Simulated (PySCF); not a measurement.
C5H14ClFSi2

```xyz
23

C     2.2452   -1.3564    0.3956
C     1.9482    0.1335    0.5750
C     3.1938    0.9583    0.2575
Si    0.4873    0.7053   -0.5035
C    -1.1646   -0.0920    0.1095
F    -1.0579   -1.4680    0.1077
Cl   -1.3740    0.3792    1.8305
C    -2.3995    0.2965   -0.6659
Si   -4.0230   -0.3507    0.1150
H     3.0723   -1.6563    1.0382
H     1.3796   -1.9624    0.6496
H     2.5232   -1.5708   -0.6346
H     1.6990    0.3005    1.6289
H     3.4823    0.8310   -0.7835
H     3.0157    2.0162    0.4331
H     4.0283    0.6424    0.8815
H     0.6506    0.2884   -1.9009
H     0.2645    2.1501   -0.4076
H    -2.4213    1.3819   -0.7510
H    -2.2775   -0.1008   -1.6747
H    -3.8175   -1.7151    0.5884
H    -4.4214    0.5343    1.2078
H    -5.0380   -0.3183   -0.9409
```

Geometry: GFN2-xTB.

Theory: PBE0/pcSseg-1, SCF density, gas phase, non-relativistic (PySCF 2.14.0).

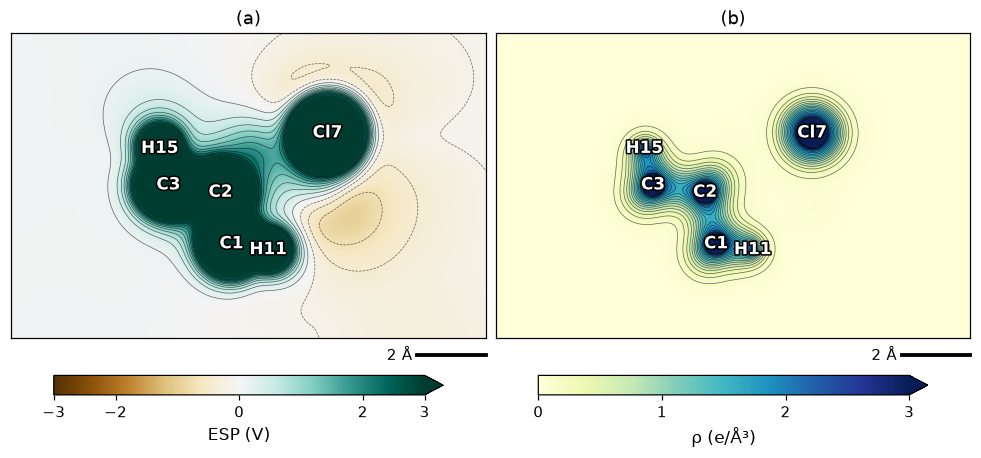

Figure 1. (a) electrostatic potential; (b) total electron density on the plane of atoms C2, C3 and H15.

Q: What do the fields say about this system?

A: The plane passes through C, Cl and H nuclei.
C–C (1.53 Å): the density is about 1.6 e/Å³ at the midpoint.
C–H (1.09 Å): ρ is about 2 e/Å³ halfway.
In this plane, outside the dense part of the molecule, the potential is most negative (−1.0 V) near F6, which lies off the plane.

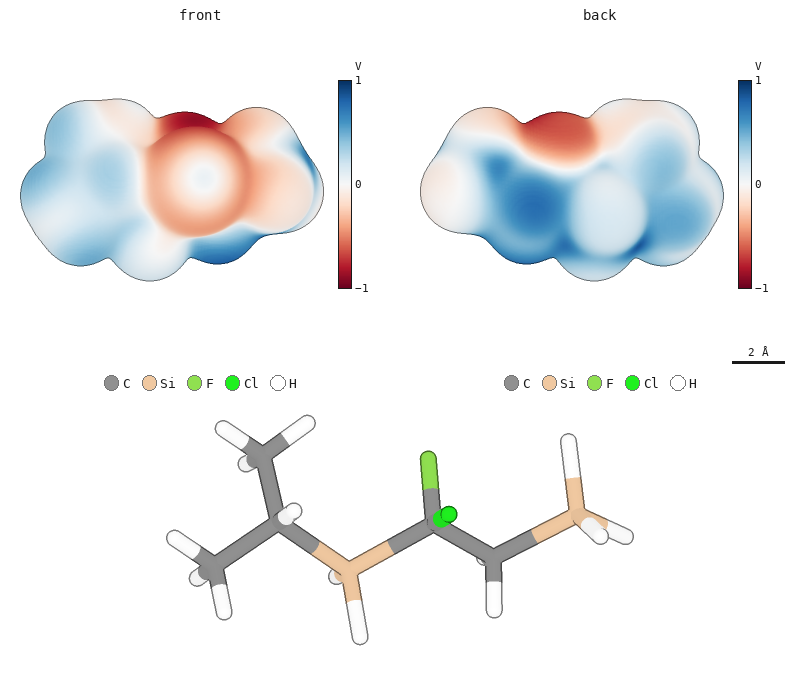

Figure 2. The electrostatic potential painted on the density surface at 0.001 e/bohr³, seen from the front and from behind; the colour scale runs from red (negative) to blue (positive). The bare structure is drawn below in the same view.

Q: Describe the electrostatic potential map.

A: The most negative region (about −0.8 V) lies over F6, the most positive (about +0.8 V) over Si4, Si9, H19 and H20.

Cost: the PBE0/pcSseg-1 NMR shielding run behind this (23 atoms in its input) needed 2.2 min on one thread of Arm Neoverse N1, with a peak memory of 1.1 GiB. The host was shared with other jobs, which can slow a run.
